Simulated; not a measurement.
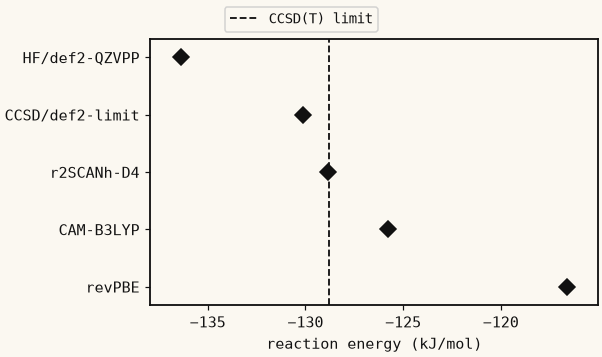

Electronic reaction energy of SiH₃TeOF (O[SiH](F)[TeH]) + SiPH₄OF (F[SiH2]OP) → Si₂H₄O₂F₂ (O[SiH](F)O[SiH2]F) + PH₃Te (P[TeH]) (SMILES in brackets) at several levels (functionals in def2-TZVPP unless a basis is named), isolated molecules at PBE0-D4 triple-zeta geometries, minima by their frequencies, no zero-point or thermal terms. The line is frozen-core CCSD(T) at the basis limit (MP2 extrapolated from triple and quadruple zeta, plus CCSD(T) less MP2 in a smaller set). No dispersion term is added to CAM-B3LYP and revPBE. Core potentials past Kr.

Question: What range do the values span, the line included?

Answer: From −136.4 kJ/mol (HF/def2-QZVPP) to −116.6 kJ/mol (revPBE).

Question: Give the values.

Answer:
```tsv
level	kJ/mol	less CCSD(T) limit
HF/def2-QZVPP	−136.4	−7.6
CCSD/def2-limit	−130.1	−1.3
r2SCANh-D4	−128.9	−0.1
CAM-B3LYP	−125.8	3.0
revPBE	−116.6	12.2
CCSD(T) limit	−128.8	0.0
```

Known limits of this run: outer-core shells are correlated without core-valence functions, which makes the correlated values less sure; spin-orbit coupling is left out, and with Te it can shift these values; one conformer of each flexible molecule.
